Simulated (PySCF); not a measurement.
## Electronic structure of C₅H₇NS₂ (SMILES N#CC1SCCCS1) in real space

Input

```
{"job": {"kind": "uv", "xc": "PBE0", "basis": "def2-SVPD", "nstates": 6, "ntriplets": 2}, "charge": 0, "multiplicity": 1}
N      2.439858     0.908843    -1.374348
C      2.115901     0.267512    -0.483695
C      1.608843    -0.510061     0.602986
S      0.585157    -1.888820    -0.041186
C     -0.697792    -0.898450    -0.879078
C     -1.461817    -0.003335     0.085630
C     -0.614070     1.141760     0.619703
S      0.685745     0.568262     1.764070
H      2.413777    -0.967170     1.179887
H     -0.215894    -0.317025    -1.667392
H     -1.359203    -1.637123    -1.329638
H     -2.317859     0.421986    -0.445463
H     -1.837055    -0.600160     0.920636
H     -1.217243     1.826278     1.214470
H     -0.132761     1.695492    -0.188493
```

Run with:

```sh
OMP_NUM_THREADS=1 python probes_run.py task.json out
```

Geometry: GFN2-xTB.

Level of theory: PBE0/def2-SVPD, SCF density, gas phase in PySCF 2.14.0.

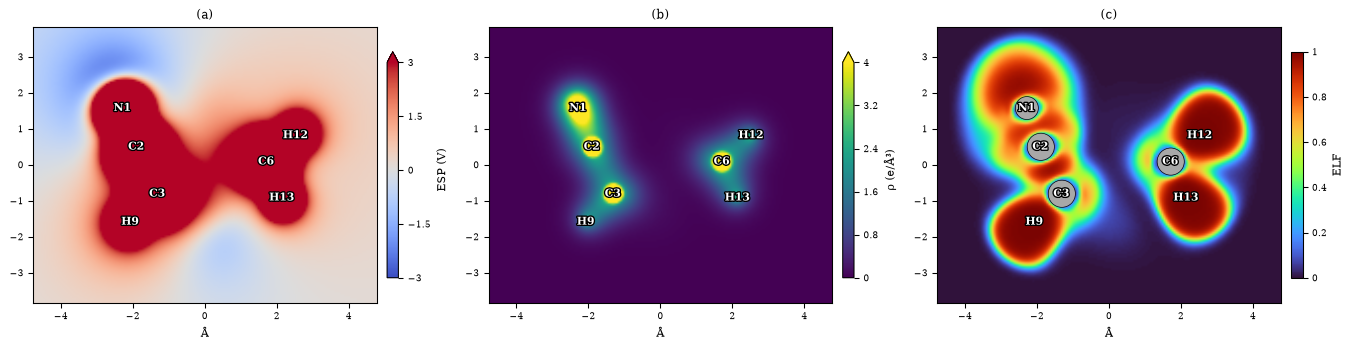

Figure 1. (a) molecular electrostatic potential; (b) total electron density; (c) electron localisation function on the plane of atoms C2, C3 and H9. Grey discs cover the atomic cores in the ELF map.

**Describe what can be read from this map.**

Atoms in the plane: N, C and H. C–N (1.14 Å): the density is about 3.6 e/Å³ at the midpoint; the ELF peaks at about 0.85 between the atoms; a multiple bond. C–C (1.43 Å): the density is about 1.9 e/Å³ at the midpoint; the ELF peaks at about 0.95 between the atoms, as expected for a covalent bond. C–H (1.09 Å): the density is about 2 e/Å³ at the midpoint; the ELF climbs to about 1 towards the hydrogen, as it does in any bond to H; an ordinary covalent bond to hydrogen. The ELF also peaks beside N1, away from the bonds: lone-pair regions. In this plane, outside the dense part of the molecule, the potential is most negative (−2.1 V) near N1.

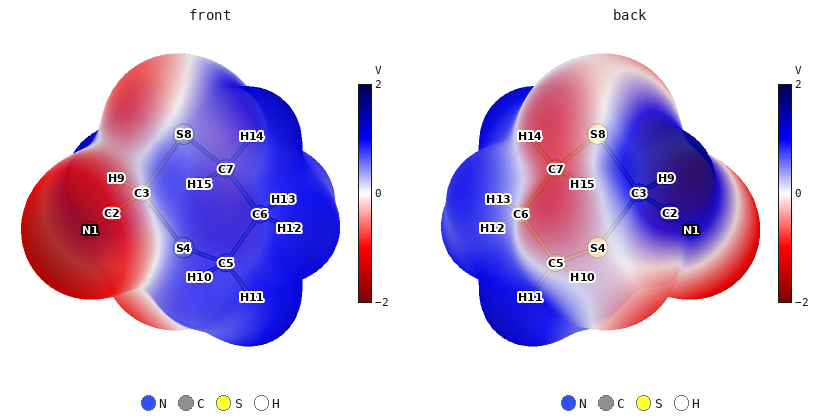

Figure 2. The electrostatic potential painted on the density surface at 0.002 e/bohr³, seen from the front and from behind; red is negative and blue positive.

**Where is the surface potential most negative and most positive?**

The most negative region (about −1.7 V) lies over N1, the most positive (about +1.7 V) over H9. N1 is a likely acceptor of a hydrogen bond.

**How polar is the molecule by this calculation?**

Its dipole moment is 3.20 D.

Run time: the TDDFT PBE0/def2-SVPD run behind this (15 atoms in its input) took 41 s of wall time on one thread (processor not recorded).
